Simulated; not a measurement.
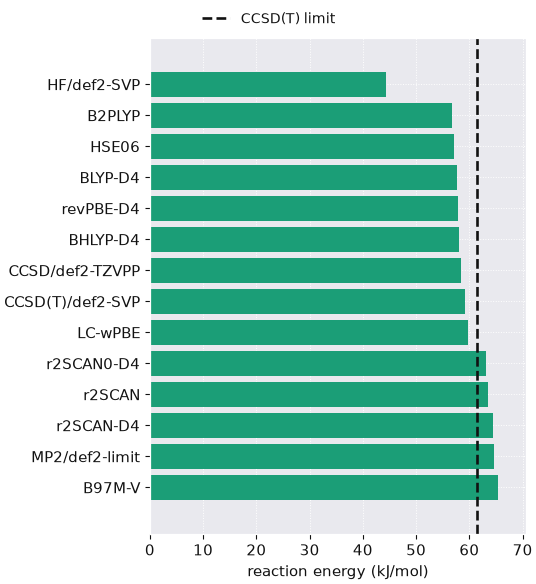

Electronic reaction energy of C₂H₈BGaO (C[B]([GaH2])CO) + BNH₄ (BN) → CH₆BNO (BNCO) + CH₆BGa (C[BH][GaH2]) (SMILES in brackets) at several levels (functionals in def2-TZVPP unless a basis is named), isolated molecules at PBE0-D4 triple-zeta geometries, minima by their frequencies, no zero-point or thermal terms. The line is frozen-core CCSD(T) at the basis limit (MP2 extrapolated from triple and quadruple zeta, plus CCSD(T) less MP2 in a smaller set). B2PLYP holds a correlation term that converges slowly with the basis, so part of the distance to the limit is basis error. No dispersion term is added to B2PLYP, HSE06, LC-wPBE and r2SCAN. The distance of HF/def2-SVP, CCSD/def2-TZVPP and CCSD(T)/def2-SVP to the limit includes basis error.

### Which level comes closest to the line (CCSD(T) limit), and which misses most?

Closest r2SCAN0-D4 (63.2 kJ/mol) and LC-wPBE (59.8 kJ/mol), against 61.5 kJ/mol; farthest HF/def2-SVP (44.3 kJ/mol).

### What range do the values span, the line included?

From 44.3 kJ/mol (HF/def2-SVP) to 65.4 kJ/mol (B97M-V).

Note: no scalar relativity up to krypton; outer-core shells are correlated without core-valence functions, which makes the correlated values less sure; one conformer of each flexible molecule.
